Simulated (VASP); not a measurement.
Run report: LiGe$_{4}$N$_{3}$, geometry relaxation (part 1 of 6)

- system: LiGe$_{4}$N$_{3}$ (8 atoms in the cell)
- method: Kohn-Sham DFT of a periodic cell, PBE, VASP PAW PBE potentials, recommended, no spin polarisation (VASP 6.6.1)

The structure was built on a prototype by a generator; it need not be a known phase. The run did not end well.

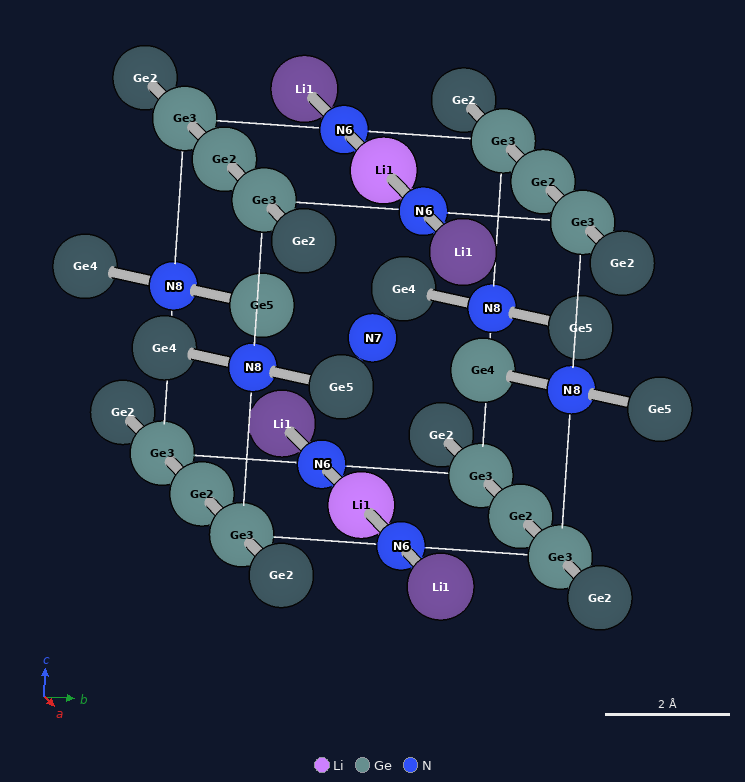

Fig. 1: The structure as given in the input (ball-and-stick view of the cell of the calculation, seen slightly off an axis; neighbours outside the cell are drawn fainter; atoms are numbered from 1 in the order of the input).

INCAR:
```
PREC = Normal
ENCUT = 520
EDIFF = 1E-4
ISMEAR = 0
SIGMA = 0.15
LREAL = F
LASPH = T
NELM = 60
ALGO = Fast
ISIF = 3
LWAVE = F
LCHARG = F
GGA = PE
IBRION = 2
NSW = 24
EDIFFG = -0.08
```

KPOINTS:
```
Automatic mesh
0
Gamma
  3 3 3
```

POSCAR:
```
LiGe4N3
1.0
    4.9595675400      0.0000000000      0.0000000000
    1.9762268900      4.8060910900      0.0000000000
    1.4019197200     -0.2323998200      6.0098574300
Li Ge N
1 4 3
Direct
    0.5000000000      0.5000000000      0.0000000000
    0.5000000000      0.0000000000      0.0000000000
    0.0000000000      0.0000000000      0.0000000000
    0.8250063800      0.7659072700      0.4998895200
    0.1749936200      0.2340927300      0.5001104800
    0.0000000000      0.5000000000      0.0000000000
    0.5000000000      0.5000000000      0.5000000000
    0.0000000000      0.0000000000      0.5000000000
```

Run on 1 thread of Intel Xeon @ 2.50GHz (Skylake/Cascade Lake), 96 GiB of memory available, shared host.

Run as:
```bash
cat potpaw_PBE.64/Li_sv/POTCAR potpaw_PBE.64/Ge_d/POTCAR potpaw_PBE.64/N/POTCAR > POTCAR
mpirun -np 1 vasp_std > vasp.out
```

OSZICAR:
```
N       E                     dE             d eps       ncg     rms          rms(c)
DAV:   1     0.858891259068E+03    0.85889E+03   -0.35694E+04  1480   0.396E+03
DAV:   2     0.139920608921E+03   -0.71897E+03   -0.70114E+03  1232   0.100E+03
DAV:   3    -0.203537332384E+02   -0.16027E+03   -0.15557E+03  1508   0.250E+02
DAV:   4    -0.388755525285E+02   -0.18522E+02   -0.17931E+02  1736   0.867E+01
DAV:   5    -0.399088961709E+02   -0.10333E+01   -0.10276E+01  1852   0.181E+01    0.152E+01
RMM:   6    -0.414053464286E+02   -0.14965E+01   -0.28539E+01  1468   0.185E+01    0.185E+01
RMM:   7    -0.350368021165E+02    0.63685E+01   -0.56707E+00  1502   0.108E+01    0.799E+00
RMM:   8    -0.341610188603E+02    0.87578E+00   -0.10980E+00  1918   0.372E+00    0.419E+00
RMM:   9    -0.340488134395E+02    0.11221E+00   -0.26106E-01  2027   0.192E+00    0.250E+00
RMM:  10    -0.339822214880E+02    0.66592E-01   -0.18339E-01  1797   0.196E+00    0.884E-01
RMM:  11    -0.339809402714E+02    0.12812E-02   -0.10897E-01  1995   0.135E+00    0.323E-01
RMM:  12    -0.339835050317E+02   -0.25648E-02   -0.31563E-02  1982   0.848E-01    0.217E-01
RMM:  13    -0.339856899273E+02   -0.21849E-02   -0.25942E-02  2037   0.601E-01    0.908E-02
RMM:  14    -0.339871247132E+02   -0.14348E-02   -0.14667E-02  2020   0.485E-01    0.374E-02
RMM:  15    -0.339884455623E+02   -0.13208E-02   -0.13664E-02  1860   0.423E-01    0.274E-02
RMM:  16    -0.339892827823E+02   -0.83722E-03   -0.89063E-03  1770   0.383E-01    0.868E-03
RMM:  17    -0.339901007169E+02   -0.81793E-03   -0.86781E-03  1743   0.357E-01    0.103E-02
RMM:  18    -0.339906653075E+02   -0.56459E-03   -0.60952E-03  1755   0.333E-01    0.141E-02
RMM:  19    -0.339912345430E+02   -0.56924E-03   -0.60663E-03  1690   0.311E-01    0.283E-02
RMM:  20    -0.339916335664E+02   -0.39902E-03   -0.44422E-03  1696   0.293E-01    0.179E-02
RMM:  21    -0.339920389301E+02   -0.40536E-03   -0.44164E-03  1643   0.277E-01    0.200E-02
RMM:  22    -0.339923518329E+02   -0.31290E-03   -0.34652E-03  1605   0.262E-01    0.214E-02
RMM:  23    -0.339926565465E+02   -0.30471E-03   -0.33532E-03  1575   0.248E-01    0.270E-02
RMM:  24    -0.339928727036E+02   -0.21616E-03   -0.25162E-03  1586   0.236E-01    0.166E-02
RMM:  25    -0.339931071146E+02   -0.23441E-03   -0.26327E-03  1559   0.226E-01    0.164E-02
RMM:  26    -0.339932817903E+02   -0.17468E-03   -0.20123E-03  1529   0.218E-01    0.167E-02
RMM:  27    -0.339934514893E+02   -0.16970E-03   -0.19561E-03  1512   0.209E-01    0.188E-02
RMM:  28    -0.339935850579E+02   -0.13357E-03   -0.15656E-03  1433   0.199E-01    0.210E-02
RMM:  29    -0.339937118752E+02   -0.12682E-03   -0.15179E-03  1471   0.193E-01    0.204E-02
RMM:  30    -0.339938162380E+02   -0.10436E-03   -0.12685E-03  1444   0.187E-01    0.220E-02
RMM:  31    -0.339939163579E+02   -0.10012E-03   -0.12163E-03  1415   0.179E-01    0.235E-02
RMM:  32    -0.339939972468E+02   -0.80889E-04   -0.10081E-03  1393   0.176E-01    0.250E-02
RMM:  33    -0.339940745652E+02   -0.77318E-04   -0.98541E-04  1417   0.170E-01
   1 F= -.33994075E+02 E0= -.33953960E+02  d E =-.339941E+02
       N       E                     dE             d eps       ncg     rms          rms(c)
DAV:   1    -0.408578311528E+02   -0.68638E+01   -0.21847E+02  1432   0.110E+02    0.159E+01
RMM:   2    -0.368386056072E+02    0.40192E+01   -0.15334E+01  1460   0.361E+01    0.837E+00
RMM:   3    -0.355999618878E+02    0.12386E+01   -0.36359E+00  1494   0.138E+01    0.509E+00
RMM:   4    -0.354085518610E+02    0.19141E+00   -0.16584E+00  1484   0.815E+00    0.535E+00
RMM:   5    -0.351240474134E+02    0.28450E+00   -0.65610E-01  1585   0.541E+00    0.194E+00
RMM:   6    -0.350984648169E+02    0.25583E-01   -0.13813E-01  1745   0.259E+00    0.145E+00
RMM:   7    -0.350806029296E+02    0.17862E-01   -0.61554E-02  1525   0.259E+00    0.601E-01
RMM:   8    -0.350821285993E+02   -0.15257E-02   -0.20521E-02  1901   0.930E-01    0.183E-01
RMM:   9    -0.350817807625E+02    0.34784E-03   -0.76699E-03  1665   0.706E-01    0.935E-02
RMM:  10    -0.350822064204E+02   -0.42566E-03   -0.47708E-03  1994   0.356E-01    0.212E-02
RMM:  11    -0.350824601288E+02   -0.25371E-03   -0.27067E-03  1545   0.236E-01    0.135E-02
RMM:  12    -0.350826618358E+02   -0.20171E-03   -0.21846E-03  1393   0.203E-01    0.113E-02
RMM:  13    -0.350828184760E+02   -0.15664E-03   -0.16864E-03  1382   0.182E-01    0.963E-03
RMM:  14    -0.350829414628E+02   -0.12299E-03   -0.13693E-03  1316   0.165E-01    0.116E-02
RMM:  15    -0.350830393701E+02   -0.97907E-04   -0.11175E-03  1308   0.153E-01    0.280E-02
RMM:  16    -0.350831200145E+02   -0.80644E-04   -0.94023E-04  1231   0.149E-01
   2 F= -.35083120E+02 E0= -.35053550E+02  d E =-.108905E+01
       N       E                     dE             d eps       ncg     rms          rms(c)
DAV:   1    -0.511134035906E+02   -0.16030E+02   -0.55885E+02  1596   0.193E+02    0.265E+01
RMM:   2    -0.397716350385E+02    0.11342E+02   -0.35064E+01  1453   0.538E+01    0.129E+01
RMM:   3    -0.372042050177E+02    0.25674E+01   -0.88101E+00  1496   0.211E+01    0.817E+00
RMM:   4    -0.360088046742E+02    0.11954E+01   -0.30960E+00  1509   0.123E+01    0.351E+00
RMM:   5    -0.358676355320E+02    0.14117E+00   -0.90172E-01  1668   0.747E+00    0.218E+00
RMM:   6    -0.358643612448E+02    0.32743E-02   -0.24462E-01  1675   0.396E+00    0.109E+00
RMM:   7    -0.358654915722E+02   -0.11303E-02   -0.82338E-02  1911   0.195E+00    0.590E-01
RMM:   8    -0.358648779383E+02    0.61363E-03   -0.31492E-02  2074   0.999E-01    0.236E-01
RMM:   9    -0.358658340032E+02   -0.95606E-03   -0.16435E-02  1914   0.661E-01    0.539E-02
RMM:  10    -0.358669067644E+02   -0.10728E-02   -0.11345E-02  1887   0.482E-01    0.365E-02
RMM:  11    -0.358676701565E+02   -0.76339E-03   -0.80394E-03  1790   0.392E-01    0.223E-02
RMM:  12    -0.358682735877E+02   -0.60343E-03   -0.62221E-03  1622   0.327E-01    0.215E-02
RMM:  13    -0.358687390024E+02   -0.46541E-03   -0.48873E-03  1586   0.293E-01    0.771E-03
RMM:  14    -0.358691203385E+02   -0.38134E-03   -0.40016E-03  1521   0.269E-01    0.155E-02
RMM:  15    -0.358694474343E+02   -0.32710E-03   -0.34417E-03  1436   0.238E-01    0.334E-02
RMM:  16    -0.358696947511E+02   -0.24732E-03   -0.26651E-03  1391   0.222E-01    0.318E-02
RMM:  17    -0.358698920431E+02   -0.19729E-03   -0.21440E-03  1331   0.204E-01    0.334E-02
RMM:  18    -0.358700674731E+02   -0.17543E-03   -0.19161E-03  1333   0.194E-01    0.364E-02
RMM:  19    -0.358701999681E+02   -0.13250E-03   -0.14840E-03  1233   0.180E-01    0.418E-02
RMM:  20    -0.358703111010E+02   -0.11113E-03   -0.12792E-03  1251   0.172E-01    0.435E-02
RMM:  21    -0.358704078263E+02   -0.96725E-04   -0.11183E-03  1208   0.163E-01    0.481E-02
RMM:  22    -0.358704812199E+02   -0.73394E-04   -0.89429E-04  1136   0.153E-01
   3 F= -.35870481E+02 E0= -.35846499E+02  d E =-.187641E+01
       N       E                     dE             d eps       ncg     rms          rms(c)
DAV:   1    -0.377898125617E+02   -0.19194E+01   -0.11979E+02  1416   0.725E+01    0.795E+00
RMM:   2    -0.369745697069E+02    0.81524E+00   -0.43674E+00  1476   0.207E+01    0.462E+00
RMM:   3    -0.367172857275E+02    0.25728E+00   -0.11628E+00  1497   0.760E+00    0.357E+00
RMM:   4    -0.365047559968E+02    0.21253E+00   -0.49837E-01  1522   0.496E+00    0.862E-01
RMM:   5    -0.365007593673E+02    0.39966E-02   -0.12403E-01  1593   0.320E+00    0.597E-01
RMM:   6    -0.364997672749E+02    0.99209E-03   -0.37063E-02  1833   0.160E+00    0.393E-01
RMM:   7    -0.365000536404E+02   -0.28637E-03   -0.11886E-02  1779   0.873E-01    0.172E-01
RMM:   8    -0.365005087538E+02   -0.45511E-03   -0.59918E-03  1970   0.521E-01    0.786E-02
RMM:   9    -0.365008009870E+02   -0.29223E-03   -0.33419E-03  1809   0.344E-01    0.272E-02
RMM:  10    -0.365010080960E+02   -0.20711E-03   -0.22574E-03  1629   0.264E-01    0.127E-02
RMM:  11    -0.365011789237E+02   -0.17083E-03   -0.18025E-03  1477   0.221E-01    0.769E-03
RMM:  12    -0.365013031113E+02   -0.12419E-03   -0.13391E-03  1448   0.195E-01    0.696E-03
RMM:  13    -0.365014003641E+02   -0.97253E-04   -0.10789E-03  1364   0.178E-01    0.611E-03
RMM:  14    -0.365014764584E+02   -0.76094E-04   -0.86723E-04  1343   0.163E-01
   4 F= -.36501476E+02 E0= -.36475096E+02  d E =-.630995E+00
       N       E                     dE             d eps       ncg     rms          rms(c)
DAV:   1    -0.386222720761E+02   -0.21209E+01   -0.15548E+02  1468   0.853E+01    0.945E+00
RMM:   2    -0.375399125240E+02    0.10824E+01   -0.63361E+00  1477   0.251E+01    0.551E+00
RMM:   3    -0.371316953109E+02    0.40822E+00   -0.15671E+00  1499   0.902E+00    0.397E+00
RMM:   4    -0.368814538384E+02    0.25024E+00   -0.68049E-01  1514   0.589E+00    0.115E+00
RMM:   5    -0.368700566982E+02    0.11397E-01   -0.17733E-01  1590   0.396E+00    0.713E-01
RMM:   6    -0.368686007344E+02    0.14560E-02   -0.52575E-02  1749   0.197E+00    0.427E-01
RMM:   7    -0.368699529266E+02   -0.13522E-02   -0.17678E-02  1938   0.988E-01    0.157E-01
RMM:   8    -0.368705110537E+02   -0.55813E-03   -0.66859E-03  1958   0.539E-01    0.702E-02
RMM:   9    -0.368709133002E+02   -0.40225E-03   -0.43912E-03  1831   0.359E-01    0.303E-02
RMM:  10    -0.368711703339E+02   -0.25703E-03   -0.27891E-03  1611   0.282E-01    0.111E-02
RMM:  11    -0.368713924552E+02   -0.22212E-03   -0.23387E-03  1505   0.238E-01    0.999E-03
RMM:  12    -0.368715517669E+02   -0.15931E-03   -0.16808E-03  1422   0.206E-01    0.789E-03
RMM:  13    -0.368716844189E+02   -0.13265E-03   -0.14230E-03  1367   0.193E-01    0.527E-03
RMM:  14    -0.368717847599E+02   -0.10034E-03   -0.11257E-03  1345   0.176E-01    0.722E-03
RMM:  15    -0.368718784556E+02   -0.93696E-04   -0.10391E-03  1326   0.163E-01    0.289E-03
RMM:  16    -0.368719382220E+02   -0.59766E-04   -0.70769E-04  1263   0.150E-01
   5 F= -.36871938E+02 E0= -.36852939E+02  d E =-.100146E+01
       N       E                     dE             d eps       ncg     rms          rms(c)
DAV:   1    -0.398308056432E+02   -0.29589E+01   -0.75523E+01  1488   0.718E+01    0.949E+00
RMM:   2    -0.384989385406E+02    0.13319E+01   -0.49932E+00  1478   0.225E+01    0.616E+00
RMM:   3    -0.379883332801E+02    0.51061E+00   -0.10850E+00  1493   0.718E+00    0.434E+00
RMM:   4    -0.376031962225E+02    0.38514E+00   -0.60595E-01  1644   0.508E+00    0.165E+00
RMM:   5    -0.375631349731E+02    0.40061E-01   -0.13596E-01  1784   0.246E+00    0.585E-01
RMM:   6    -0.375604631334E+02    0.26718E-02   -0.27292E-02  1995   0.107E+00    0.353E-01
RMM:   7    -0.375602958990E+02    0.16723E-03   -0.12493E-02  1725   0.741E-01    0.134E-01
RMM:   8    -0.375607022630E+02   -0.40636E-03   -0.61256E-03  1843   0.434E-01    0.514E-02
RMM:   9    -0.375610787481E+02   -0.37649E-03   -0.41178E-03  1657   0.309E-01    0.234E-02
RMM:  10    -0.375613333779E+02   -0.25463E-03   -0.26647E-03  1496   0.258E-01    0.157E-02
RMM:  11    -0.375615520787E+02   -0.21870E-03   -0.22828E-03  1457   0.225E-01    0.555E-03
RMM:  12    -0.375617164442E+02   -0.16437E-03   -0.17469E-03  1402   0.205E-01    0.336E-03
RMM:  13    -0.375618607145E+02   -0.14427E-03   -0.15490E-03  1356   0.188E-01    0.313E-03
RMM:  14    -0.375619614061E+02   -0.10069E-03   -0.10953E-03  1255   0.175E-01    0.421E-03
RMM:  15    -0.375620555701E+02   -0.94164E-04   -0.10464E-03  1272   0.166E-01    0.630E-03
RMM:  16    -0.375621256428E+02   -0.70073E-04   -0.80896E-04  1189   0.154E-01
   6 F= -.37562126E+02 E0= -.37543496E+02  d E =-.690187E+00
       N       E                     dE             d eps       ncg     rms          rms(c)
DAV:   1    -0.399496614116E+02   -0.23876E+01   -0.70244E+01  1512   0.664E+01    0.916E+00
RMM:   2    -0.387278148800E+02    0.12218E+01   -0.44570E+00  1477   0.213E+01    0.598E+00
RMM:   3    -0.382657734510E+02    0.46204E+00   -0.10467E+00  1505   0.700E+00    0.422E+00
RMM:   4    -0.378796573970E+02    0.38612E+00   -0.56170E-01  1698   0.504E+00    0.126E+00
RMM:   5    -0.378627731400E+02    0.16884E-01   -0.11188E-01  1902   0.227E+00    0.611E-01
RMM:   6    -0.378598123869E+02    0.29608E-02   -0.25094E-02  2046   0.102E+00    0.358E-01
RMM:   7    -0.378596163543E+02    0.19603E-03   -0.14036E-02  1798   0.769E-01    0.144E-01
RMM:   8    -0.378598953384E+02   -0.27898E-03   -0.64274E-03  1941   0.460E-01    0.546E-02
RMM:   9    -0.378603396838E+02   -0.44435E-03   -0.48031E-03  1790   0.338E-01    0.221E-02
RMM:  10    -0.378606306594E+02   -0.29098E-03   -0.30501E-03  1659   0.289E-01    0.160E-02
RMM:  11    -0.378608900042E+02   -0.25934E-03   -0.27170E-03  1619   0.255E-01    0.556E-03
RMM:  12    -0.378610734133E+02   -0.18341E-03   -0.19603E-03  1503   0.237E-01    0.381E-03
RMM:  13    -0.378612376844E+02   -0.16427E-03   -0.17496E-03  1491   0.214E-01    0.345E-03
RMM:  14    -0.378613506599E+02   -0.11298E-03   -0.12309E-03  1374   0.199E-01    0.611E-03
RMM:  15    -0.378614855374E+02   -0.13488E-03   -0.14776E-03  1371   0.186E-01    0.635E-03
RMM:  16    -0.378615635173E+02   -0.77980E-04   -0.89464E-04  1274   0.178E-01
   7 F= -.37861564E+02 E0= -.37836477E+02  d E =-.989625E+00
       N       E                     dE             d eps       ncg     rms          rms(c)
DAV:   1    -0.380990151668E+02   -0.23753E+00   -0.68638E+00  1448   0.188E+01    0.290E+00
RMM:   2    -0.379732747661E+02    0.12574E+00   -0.44486E-01  1479   0.694E+00    0.188E+00
RMM:   3    -0.379281312164E+02    0.45144E-01   -0.10096E-01  1564   0.206E+00    0.132E+00
RMM:   4    -0.378902531358E+02    0.37878E-01   -0.52449E-02  1725   0.153E+00    0.305E-01
RMM:   5    -0.378895158322E+02    0.73730E-03   -0.10200E-02  1913   0.684E-01    0.142E-01
RMM:   6    -0.378896503228E+02   -0.13449E-03   -0.28060E-03  1744   0.334E-01    0.116E-01
RMM:   7    -0.378896304327E+02    0.19890E-04   -0.16152E-03  1551   0.236E-01    0.434E-02
RMM:   8    -0.378897103096E+02   -0.79877E-04   -0.10414E-03  1376   0.177E-01    0.157E-02
RMM:   9    -0.378897742884E+02   -0.63979E-04   -0.75804E-04  1280   0.155E-01
   8 F= -.37889774E+02 E0= -.37865992E+02  d E =-.101784E+01
       N       E                     dE             d eps       ncg     rms          rms(c)
DAV:   1    -0.386693317907E+02   -0.77962E+00   -0.25927E+01  1580   0.365E+01    0.496E+00
RMM:   2    -0.382940634184E+02    0.37527E+00   -0.11413E+00  1478   0.970E+00    0.304E+00
RMM:   3    -0.381940314181E+02    0.10003E+00   -0.31783E-01  1488   0.391E+00    0.213E+00
RMM:   4    -0.380991467826E+02    0.94885E-01   -0.14101E-01  1562   0.272E+00    0.582E-01
RMM:   5    -0.380962054492E+02    0.29413E-02   -0.38916E-02  1686   0.148E+00    0.308E-01
RMM:   6    -0.380960875046E+02    0.11794E-03   -0.94574E-03  1876   0.704E-01    0.212E-01
RMM:   7    -0.380960543621E+02    0.33143E-04   -0.32386E-03  1640   0.472E-01    0.952E-02
RMM:   8    -0.380962228539E+02   -0.16849E-03   -0.17075E-03  1676   0.241E-01    0.275E-02
RMM:   9    -0.380962951784E+02   -0.72324E-04   -0.82324E-04  1300   0.181E-01
   9 F= -.38096295E+02 E0= -.38073280E+02  d E =-.206521E+00
       N       E                     dE             d eps       ncg     rms          rms(c)
DAV:   1    -0.434384806073E+02   -0.53423E+01   -0.23353E+02  1528   0.106E+02    0.156E+01
RMM:   2    -0.402851845828E+02    0.31533E+01   -0.11724E+01  1476   0.320E+01    0.964E+00
RMM:   3    -0.392213183742E+02    0.10639E+01   -0.32040E+00  1482   0.123E+01    0.631E+00
RMM:   4    -0.383801303618E+02    0.84119E+00   -0.14491E+00  1498   0.866E+00    0.170E+00
RMM:   5    -0.383789357964E+02    0.11946E-02   -0.42711E-01  1610   0.547E+00    0.124E+00
RMM:   6    -0.383709624424E+02    0.79734E-02   -0.11957E-01  1795   0.271E+00    0.672E-01
RMM:   7    -0.383726879894E+02   -0.17255E-02   -0.33059E-02  1885   0.145E+00    0.267E-01
RMM:   8    -0.383742596684E+02   -0.15717E-02   -0.17161E-02  2093   0.789E-01    0.125E-01
RMM:   9    -0.383749011313E+02   -0.64146E-03   -0.78030E-03  1962   0.511E-01    0.439E-02
RMM:  10    -0.383755474339E+02   -0.64630E-03   -0.65980E-03  1754   0.371E-01    0.194E-02
RMM:  11    -0.383759423537E+02   -0.39492E-03   -0.40379E-03  1666   0.323E-01    0.160E-02
RMM:  12    -0.383762952165E+02   -0.35286E-03   -0.36005E-03  1551   0.272E-01    0.122E-02
RMM:  13    -0.383765407545E+02   -0.24554E-03   -0.25558E-03  1546   0.252E-01    0.948E-03
RMM:  14    -0.383767574434E+02   -0.21669E-03   -0.22494E-03  1472   0.223E-01    0.534E-03
RMM:  15    -0.383769089661E+02   -0.15152E-03   -0.16211E-03  1423   0.204E-01    0.359E-03
RMM:  16    -0.383770430218E+02   -0.13406E-03   -0.14287E-03  1307   0.185E-01    0.306E-03
RMM:  17    -0.383771411508E+02   -0.98129E-04   -0.10952E-03  1283   0.175E-01    0.765E-03
RMM:  18    -0.383772289348E+02   -0.87784E-04   -0.99248E-04  1237   0.164E-01
  10 F= -.38377229E+02 E0= -.38347381E+02  d E =-.487455E+00
       N       E                     dE             d eps       ncg     rms          rms(c)
DAV:   1    -0.389715321165E+02   -0.59439E+00   -0.30243E+01  1416   0.365E+01    0.422E+00
RMM:   2    -0.388100989346E+02    0.16143E+00   -0.10183E+00  1479   0.918E+00    0.339E+00
```

Cost: the PBE cell relaxation behind this (8 atoms in its input) lasted 28 min of wall time on one MPI rank of Intel Xeon Platinum 8259CL (Skylake/Cascade Lake). The machine was shared with other jobs.
